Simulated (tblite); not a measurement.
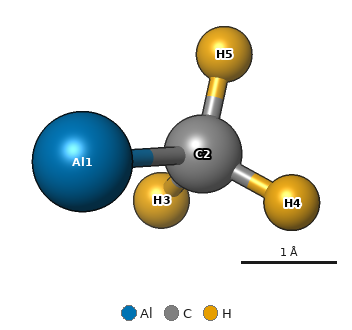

**Figure 1.** The structure as given in the input (ball-and-stick view, seen at a tilt; atoms are numbered from 1 in the order of the input). Sticks mark near contacts. Bond lengths as drawn: Al–C 1.97 Å and C–H 1.10 Å.

# Frequency calculation, with input and output: CH₃Al (charge +1)

- system: CH₃Al, charge +1, multiplicity 2
- method: GFN2-xTB harmonic vibrations, gas phase (tblite 0.8.0)

## Input
```
{"job": {"kind": "ir", "xc": "GFN2-xTB", "basis": "xTB"}, "charge": 1, "multiplicity": 2}
Al     0.739312    -0.676560    -0.025189
C      0.462487    -1.863132     1.527328
H      1.084728    -2.764467     1.427203
H     -0.593742    -2.163778     1.587076
H      0.738108    -1.339568     2.454474
```

The first line tells a small driver script what to run in tblite; the rest is the geometry in Å.

Machine: 1 CPU thread, shared host.

Launched with:
```bash
OMP_NUM_THREADS=1 python <driver script> task.json out
```

## Log
```
mode    cm-1     km/mol
  1     549.5     23.13
  2     550.0     23.13
  3     621.1      1.03
  4    1179.5     15.48
  5    1300.6     37.52
  6    1300.8     37.58
  7    2881.6     92.37
  8    2882.0     56.52
  9    2882.3     70.53
ZPE 84.620  H(298)-E 96.030  G(298)-E 23.464 kJ/mol  S 243.39 J/(mol K)
```

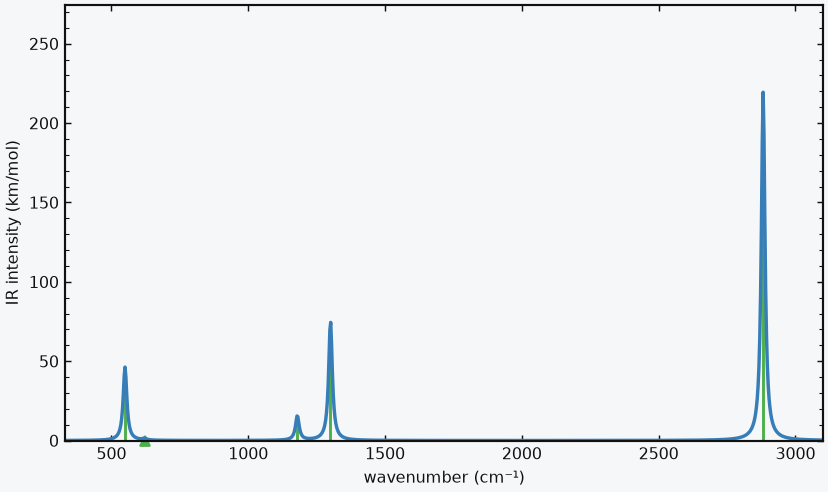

**Figure 2.** Harmonic infrared spectrum, unscaled: sticks (degenerate modes added up, dark ones marked on the axis) with a Lorentzian envelope of 16 cm⁻¹ full width, scaled to the tallest stick. 9 modes from 550 to 2882 cm⁻¹, none imaginary. The strongest line is at 2882 cm⁻¹ (219 km/mol). All modes, in cm⁻¹ (km/mol): 550 (23), 550 (23), 621 (1.0), 1180 (15.5), 1301 (38), 1301 (38), 2882 (92), 2882 (57), 2882 (71).

## Key numbers

| quantity | value |
| --- | --- |
| outcome | converged |
| total energy | −114.1220 eV |
| zero-point energy | 20.2250 kcal/mol |
| peak memory | 0.42 GiB |

Time and hardware: a run of the GFN2-xTB harmonic vibrations calculation behind this (5 atoms in its input) took 0.22 s on one thread of Intel Xeon Platinum 8175M. The machine was shared with other jobs.
